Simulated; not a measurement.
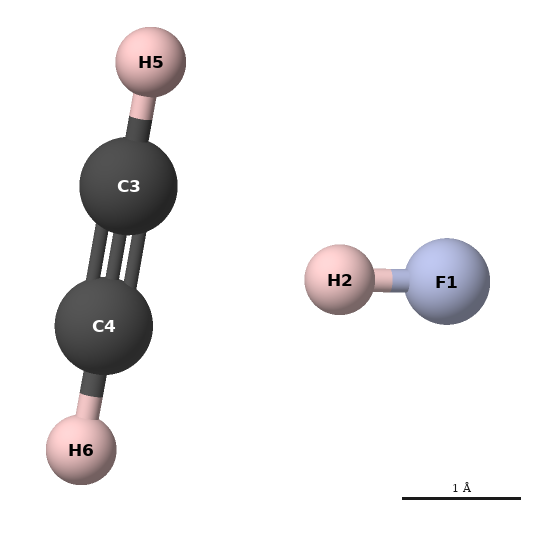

The atoms are numbered. Computed geometry: PBE-D4/def2-SVP optimisation. No frequency run is at hand to confirm it as a minimum.

### What is the geometry at C4?

C4 has 2 neighbours (C3 at 1.22, H6 at 1.08 Å); the arrangement is linear.

### What is the geometry at C3?

C3 has 2 neighbours (C4 at 1.22, H5 at 1.08 Å); the arrangement is linear.

Cost: the calculation behind this (6 atoms in its input) needed 3.5 s (wall time) on 2 threads of Arm Neoverse V1. The host was shared, and the program was a development build.
